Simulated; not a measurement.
## Electronic structure of CH10AsNSi2 (SMILES N[SiH2]C[SiH2][AsH2]) in real space

Input file:

```
crystal:
  periodic: [false, false, false]
  atoms:
    - { symbol: "N", position_ang: [0.2492, 1.471, 1.9259] }
    - { symbol: Si, position_ang: [0.163, -0.2454, 1.5842] }
    - { symbol: C, position_ang: [1.07829, -1.1936, 2.9076] }
    - { symbol: Si, position_ang: [2.83619, -0.75465, 3.00737] }
    - { symbol: As, position_ang: [3.88306, -1.49312, 0.98261] }
    - { symbol: H, position_ang: [-0.1991, 1.6664, 2.868] }
    - { symbol: H, position_ang: [1.2331, 1.7954, 1.9697] }
    - { symbol: H, position_ang: [0.74546, -0.5458, 0.31994] }
    - { symbol: H, position_ang: [-1.29013, -0.60089, 1.56933] }
    - { symbol: H, position_ang: [0.58607, -0.92807, 3.90495] }
    - { symbol: H, position_ang: [0.92311, -2.27367, 2.72996] }
    - { symbol: H, position_ang: [3.49285, -1.41094, 4.09005] }
    - { symbol: H, position_ang: [3.07346, 0.7235, 3.0443] }
    - { symbol: H, position_ang: [3.76538, -2.95862, 1.38462] }
    - { symbol: H, position_ang: [5.29568, -1.33735, 1.57866] }
basis:
  gaussian: { orbitals: def2-SVP }
hamiltonian:
  xc: hf
relax:
  f_tol: 0.015
  max_steps: 40
output:
  orbitals: {}
```

Command:

```sh
dft run input.yaml --threads 2 --pin off --max-ram 3072MiB --backend cpu --events-out ev --progress --plain --runs-dir out
```

The fields are those of the relaxed geometry.

These are results of RHF/def2-SVP, not measurements.

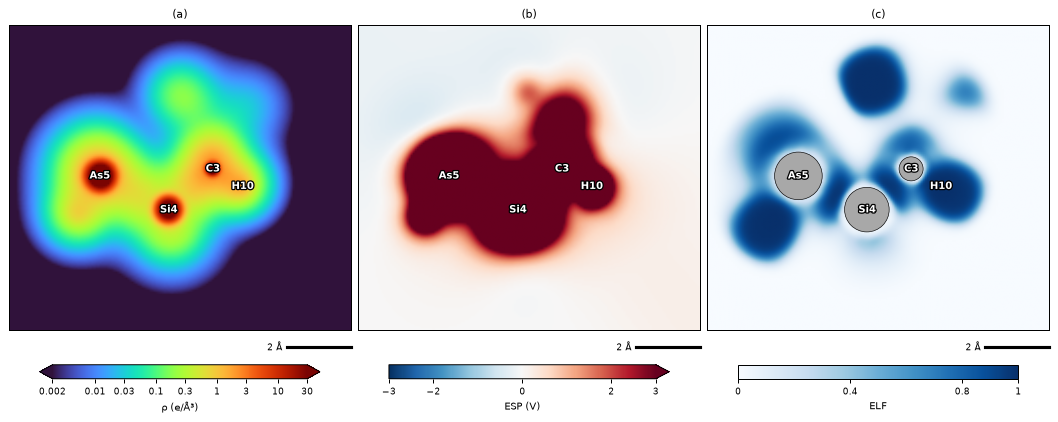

Figure 1. (a) total electron density; (b) molecular electrostatic potential; (c) ELF on the plane of atoms C3, Si4 and As5. Grey discs cover the atomic cores in the ELF map.

Q: Read the bonding off the picture.

A:
- The section cuts through C, Si, As and H sites.
- C–Si (1.89 Å): the density is about 0.96 e/Å³ at the midpoint; the ELF peaks at about 0.95 between the atoms; a shared electron pair.
- Si–As (2.39 Å): the density is about 0.65 e/Å³ at the midpoint, with its minimum of 0.58 e/Å³ about 0.8 Å from Si; the ELF peaks at about 1 between the atoms; a covalent bond.
- C–H (1.10 Å): ρ is about 1.8 e/Å³ halfway; the ELF climbs to about 1 towards the hydrogen, as it does in any bond to H: an ordinary covalent bond to hydrogen.
- The ELF also peaks beside As5, away from the bonds: lone-pair regions.
- In this plane, outside the dense part of the molecule, the potential is most negative (−0.4 V) near As5.

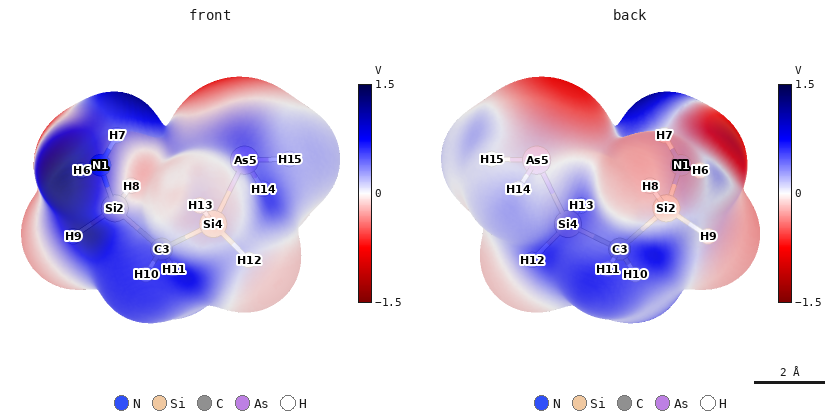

Figure 2. The molecular electrostatic potential painted on the density surface at 0.001 e/bohr³, seen from the front and from behind; red is negative and blue positive.

Q: Where is the surface potential most negative and most positive?

A: The most negative region (about −0.9 V) lies over N1, the most positive (about +1.3 V) over H6.

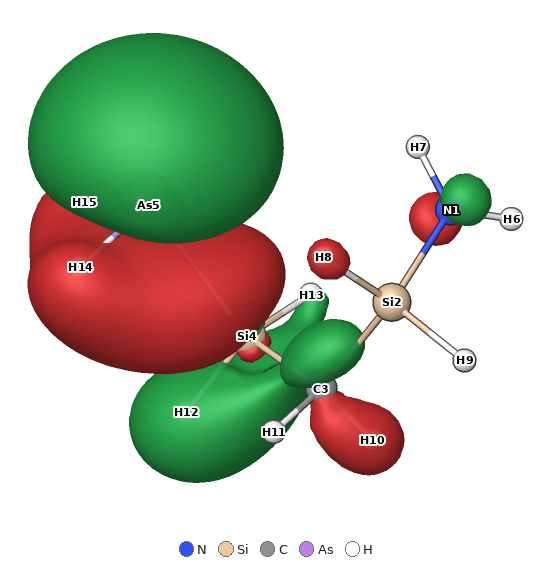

Figure 3. The HOMO at ±0.06 Å⁻³ᐟ² (green and red are the two phases), seen at an oblique angle.

Q: Describe this orbital and give its energy.

A: By Hirshfeld shares it lies mainly on As5 (about 70 %) and Si4 (about 15 %); largely a lone pair of As5. Its energy is −9.44 eV.

The run behind this (15 atoms in its input) took 95 s of wall time on 2 threads of Arm Neoverse V1, with a peak memory of 0.44 GiB. The host was shared with other jobs. The program was a development build.
